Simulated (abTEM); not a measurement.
# Electron beams through KCdF₃ along [001]

KCdF₃, cubic, space group Pm3̄m (No. 221); a = 4.428 Å. A parallel beam of 300 keV electrons enters along [001]; the intensities behind ever thicker crystals come from a multislice simulation (abTEM), averaged over 3 snapshots of vibrating atoms. Each diffracted beam stands for itself alone; its equivalents by symmetry are as strong.

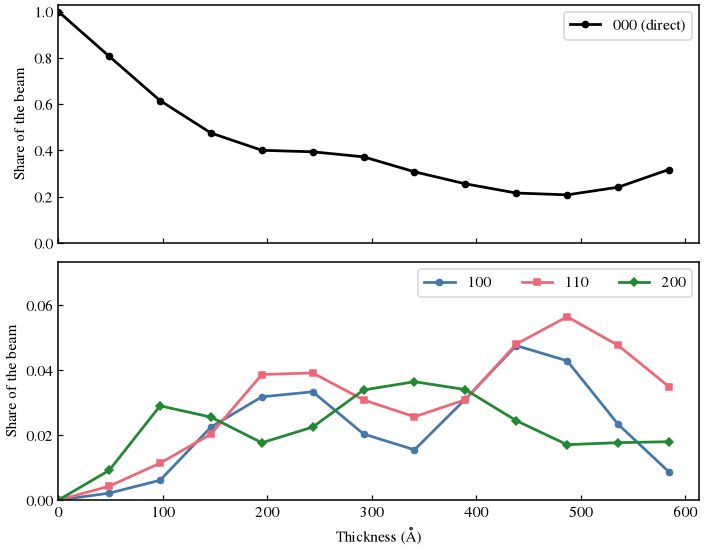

The direct beam falls to 21 % near 487 Å and is back at 32 % near 584 Å. Electrons scatter so strongly that those in the diffracted beams are scattered back again; in thick crystals intensity swings to and fro between the beams. The strongest diffracted beam, 110, reaches 5.6 % at 487 Å. The structure is taken as given: this run doesn't tell whether it is the form that the compound takes at room conditions.

Measured cost: 64 s on 1 thread of Arm Neoverse V2, shared host (abTEM, diffraction pattern, KCdF3).
